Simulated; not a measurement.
# Where Cs sits on Ag(111)

Cs atoms on one face of an Ag(111) slab of four planes, one for every four atoms of the outermost plane. The atoms were relaxed with PBE with D3(BJ) dispersion. Deeper planes are drawn paler.

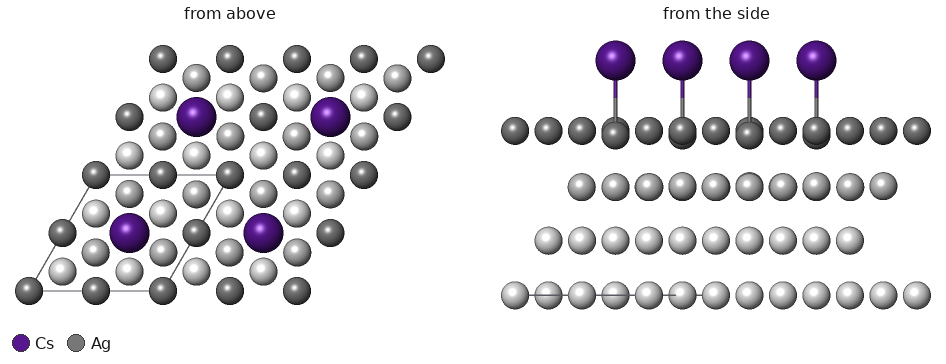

Each Cs sits on top of one atom, 3.08 Å above the outermost plane of Ag, with Cs–Ag distances of 3.23 Å. Whether another site would be lower in energy isn't told by this run.

Cost of the run (relaxation of atoms and DOS, PBE-D3(BJ), CsAg16, 17 atoms, k-mesh 6×6×1, cutoff 420 eV): 2.1 min of wall time on 4 threads of Intel Xeon 6975P-C (Granite Rapids), shared host.
